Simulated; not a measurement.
# Run report: CmSi, single-point calculation (part 1 of 2)

The run: single-point calculation of CmSi (Pnma, 8 atoms in the cell). Method and program: DFT, PBE, plane waves, PAW, Ueff = 2 eV on Cm f, spin-polarised.

The structure was built on a prototype by a generator; it need not be a known phase. Figures and captions count atoms from 1; the log counts them from 0 in places.

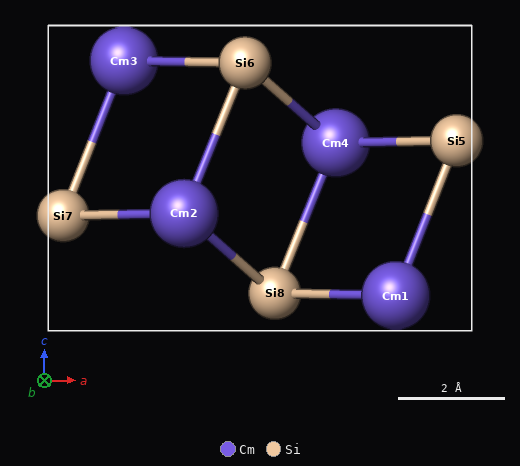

**Figure 1.** The structure as given in the input (ball-and-stick view of the cell of the calculation, along the b axis; atoms are numbered from 1 in the order of the input). An atom can appear more than once, as a periodic image. Near neighbours in the periodic cell (some may lie outside the picture): Cm has 7 Si at 3.01 to 3.17 Å; Si has 7 Cm at 3.01 to 3.17 Å and 2 Si at 2.48 Å.

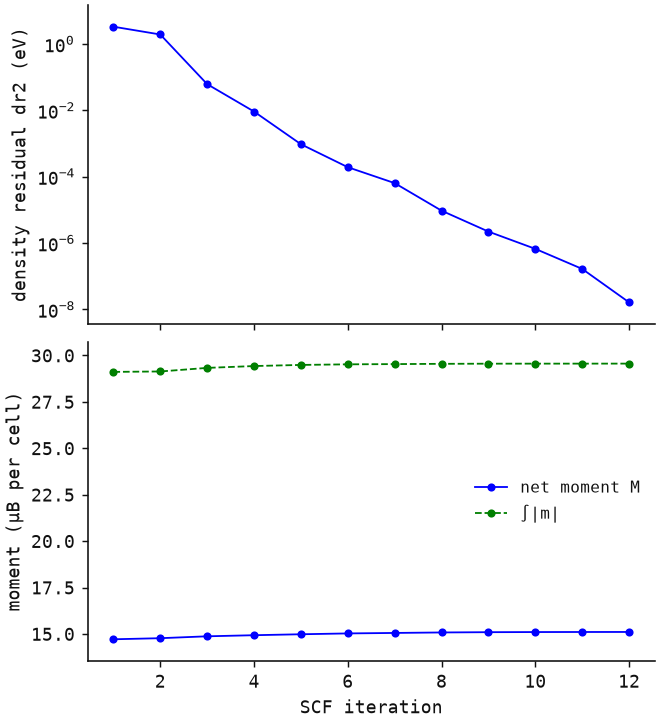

**Figure 2.** Convergence of the self-consistent field: density residual dr2 and magnetic moment against the SCF iteration. The residual falls at every step. The net moment goes from 14.7 to 15.1 μB per cell.

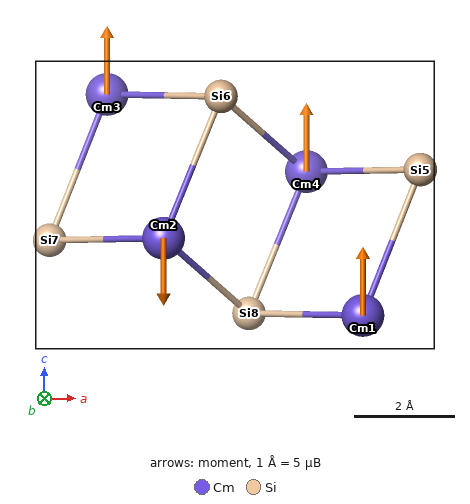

**Figure 3.** Magnetic moments of the sites as orange arrows (ball-and-stick view of the cell of the calculation, along the b axis; atoms are numbered from 1 in the order of the input); small moments hardly show. The run is collinear, so the axis drawn is arbitrary. Site moments: Cm1 (6.93 μB); Cm4 (6.92 μB); Cm3 (6.90 μB); Cm2 (−6.82 μB). They are counted near the atoms and needn't add up to the moment of the cell.

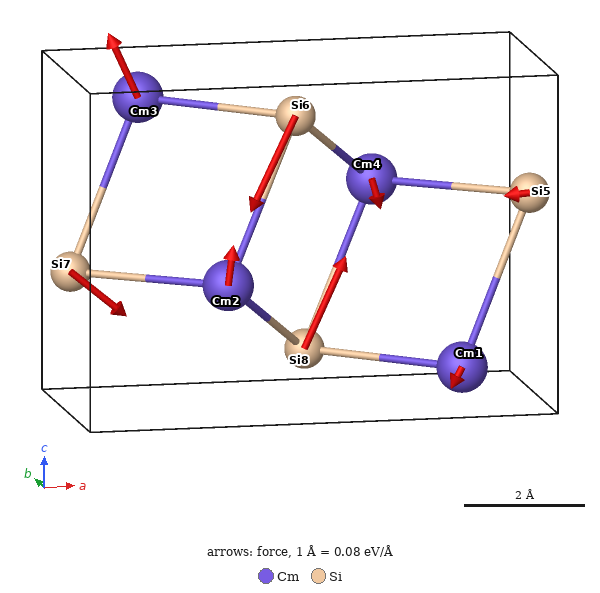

**Figure 4.** Forces on the atoms as red arrows (ball-and-stick view of the cell of the calculation, seen slightly off an axis; atoms are numbered from 1 in the order of the input). The largest act on Si6 (0.14 eV/Å); Si8 (0.14 eV/Å); Si7 (0.10 eV/Å); Cm3 (0.10 eV/Å), among others. The geometry is not a stationary point of this energy.

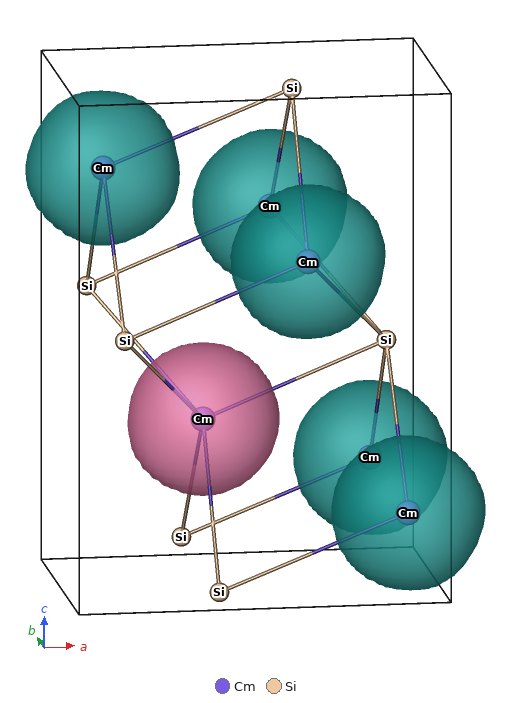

**Figure 5.** Isosurfaces of the magnetisation density (up minus down) at +0.1 (teal) and −0.1 e/Å³ (pink), seen at an oblique angle. Sticks mark near contacts. The outline is the cell set on symmetry axes of the magnetic structure. The spin density sits on Cm: +6.9 μB (×3) and −6.8 μB in one cell of 8 atoms: ferrimagnetic. The cell of the calculation (8 atoms) carries 15.1 μB net. The fields are those of the smooth PAW valence density.

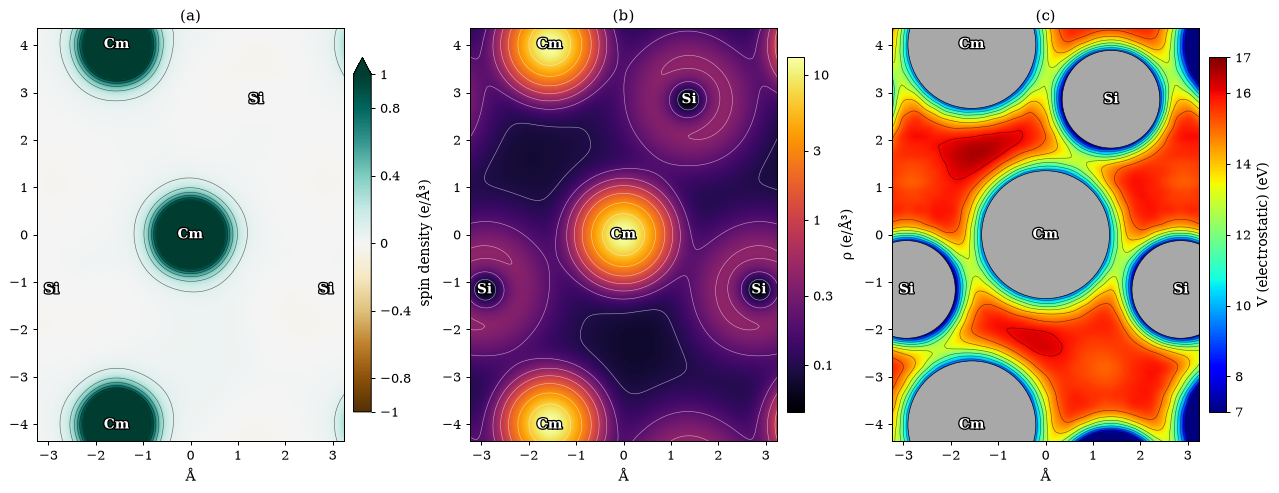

**Figure 6.** (a) magnetisation density (up minus down); (b) valence electron density; (c) electrostatic potential (local pseudopotential plus Hartree) felt by an electron on the (010) plane of the conventional cell of the magnetic structure. Grey discs, where drawn, cover atomic cores. The section cuts through Cm and Si sites. Cm–Si (3.08 Å): ρ is about 0.21 e/Å³ halfway. Cm–Si (3.16 Å): ρ is about 0.18 e/Å³ halfway. Away from the nuclei the density in this plane falls to 0.07 e/Å³ at its lowest. The spin density sits on Cm: +6.9 μB (×3) and −6.8 μB in one cell of 8 atoms: ferrimagnetic. The cell of the calculation (8 atoms) carries 15.1 μB net. Outside the cores the potential energy rises away from the atoms and is highest about 2.2 Å from the nearest atoms; outside the discs it spans about 9 eV, and its zero is arbitrary.

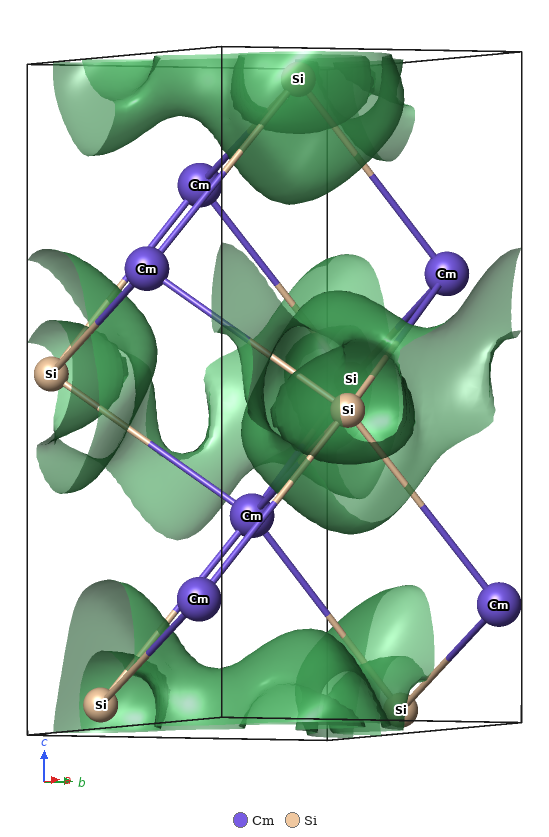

**Figure 7.** Isosurface of the electron localisation function at 0.65 (green), seen at an oblique angle. Core shells and regions of very low density are left out. Sticks mark near contacts. The outline is the cell set on symmetry axes of the magnetic structure. Values along the shortest contacts: Si–Si (2.48 Å): the ELF peaks at about 0.80 between the atoms (a shared electron pair). Cm–Si (3.01 Å): the ELF peaks at about 0.75 in the valence shell of Si, 0.9 Å from its nucleus, and drops to about 0.15 between the two atoms; a polar contact without a shared pair, in a metal.

The input that produced these results follows, with the program's output.

## The input
```yaml
crystal:
  lattice:
    - [8.0295064403, 0.0, 0.0]
    - [0.0, 3.9162510219, 0.0]
    - [0.0, 0.0, 5.7917290635]
  atoms:
    - { symbol: Cm, position: [0.8208858246, 0.25, 0.1156848793], spin: 0.5 }
    - { symbol: Cm, position: [0.3208858246, 0.25, 0.3843151207], spin: -2.0 }
    - { symbol: Cm, position: [0.1791141754, 0.75, 0.8843151207], spin: 0.5 }
    - { symbol: Cm, position: [0.6791141754, 0.75, 0.6156848793], spin: 4.0 }
    - { symbol: Si, position: [-0.0351001692, 0.25, 0.62273278], spin: 1.0 }
    - { symbol: Si, position: [0.4648998308, 0.25, 0.87726722], spin: -2.0 }
    - { symbol: Si, position: [1.0351001692, 0.75, 0.37726722], spin: 2.0 }
    - { symbol: Si, position: [0.5351001692, 0.75, 0.12273278], spin: 1.0 }
basis:
  ecutwfc: 420
  ecutrho_ratio: 4
kpoints:
  mp_grid: { grid: [4, 6, 4] }
hamiltonian:
  xc: pbe
  hubbard: { sites: [{ species: Cm, l: f, u_eff: 2.0 }] }
scf:
  occupations: { method: gaussian, width: 0.05 }
output:
  forces: true
  stress: true
  write_density: true
  write_potential: true
  elf: true
  volumetric_format: npy
magnetization:
  spin_polarized: true
```

Run as:
```bash
dft run input.yaml --threads 4 --pin off --max-ram 8192MiB --backend cpu --events-out ev --progress --plain --runs-dir out
```

## What the program printed
```
Warning: where an SCF of this run starts from atoms to list the orders of its open shells, Cm (sites 0, 2, from 0) starts with 6.90 μB on its 5f shell, in the place of the 0.50 μB that the deck gives it: an open f shell starts with all that it can hold by Hund's first rule. To start from spheres of the given moment, type scf.initial_density.shell_occupations: []
Warning: where an SCF of this run starts from atoms to list the orders of its open shells, Cm (site 1, from 0) starts with -6.90 μB on its 5f shell, in the place of the -2.00 μB that the deck gives it: an open f shell starts with all that it can hold by Hund's first rule. To start from spheres of the given moment, type scf.initial_density.shell_occupations: []
Warning: where an SCF of this run starts from atoms to list the orders of its open shells, Cm (site 3, from 0) starts with 6.90 μB on its 5f shell, in the place of the 4.00 μB that the deck gives it: an open f shell starts with all that it can hold by Hund's first rule. To start from spheres of the given moment, type scf.initial_density.shell_occupations: []
Cm: projections on atomic orbitals take those of the free atom [Xe 4f14 5d10] 5f7 6s2 6p6 6d1 7s2, of charge +0.00 (hamiltonian.pseudopotentials.projection_atoms); the dataset's partial waves leave at most 1.5e-4 of an orbital's norm unspanned inside its sphere
Si: projections on atomic orbitals take those of the free atom [Ne] 3s2 3p2, of charge +0.00 (hamiltonian.pseudopotentials.projection_atoms); the dataset's partial waves leave at most 6.1e-8 of an orbital's norm unspanned inside its sphere
band count auto-derived: 67 (N_el = 88.0; filled up to band 44; 61 by the electrons, moments and atoms)
Engine: dft, aarch64-unknown-linux-gnu
Pseudopotentials: kind: paw
Pseudopotential: Cm, paw, valence charge 18, recommended cutoff 420 eV (normal), Cm.paw
Pseudopotential: Si, paw, valence charge 4, recommended cutoff 420 eV (normal), Si.paw
Functional definition: PBE
  parameter kappa = 0.804
  parameter beta = 0.06672455060314922
  exchange = pbe_x(kappa = kappa, mu = beta*pi^2/3)
  correlation = pbe_c(beta = beta)
Crystal: 8 atoms, lattice volume = 182.124 Å³
Basis set: ecut = 420 eV, 3593 PW (Γ), exchange–correlation on 108×54×80 points (8 copies of the dense FFT grid, shifted against one another)
Bands: 67, of which v1, the nominal top of the filled ones, is band 44 counted from 1 (43 counted from 0)
Symmetry: 2 space group operations
Space group: Pm (ITA 6), of the structure as read, at distance tolerance 5.7e-5 Å
Magnetic group: BNS 6.18 (UNI 25), of the structure as read, at distance tolerance 5.7e-5 Å
k-points: 40 of 96 (time reversal used)
Non-local potential: Cm, projectors of the file, l = 0: 3, l = 1: 2, l = 2: 2, l = 3: 3
Non-local potential: Si, projectors of the file, l = 0: 2, l = 1: 2, l = 2: 2
PAW form: soft (Blöchl's): semilocal exchange-correlation on the pseudo side does not see the compensation charge
PAW one-centre angular grid: Cm, 590 points (default); XC on 64 Gauss nodes
PAW one-centre angular grid: Si, 110 points (default); XC on 64 Gauss nodes
Initial density: superposition of atomic densities (chi_scale 0.1, normalization cell)
Starting moments: Σ|m| = 13 μB on 8 of 8 sites
Initial wavefunctions: pseudopotential atomic-orbital guess
Functional: x = pbe(κ = 0.804, μ = 0.2195149727645171), c = pbe(β = 0.06672455060314922)
```

The run behind this (8 atoms in its input) needed 47 s (wall time) on 4 threads of Arm Neoverse V2, with a peak memory of 1.3 GiB. The host was shared with other jobs. The program was a development build.
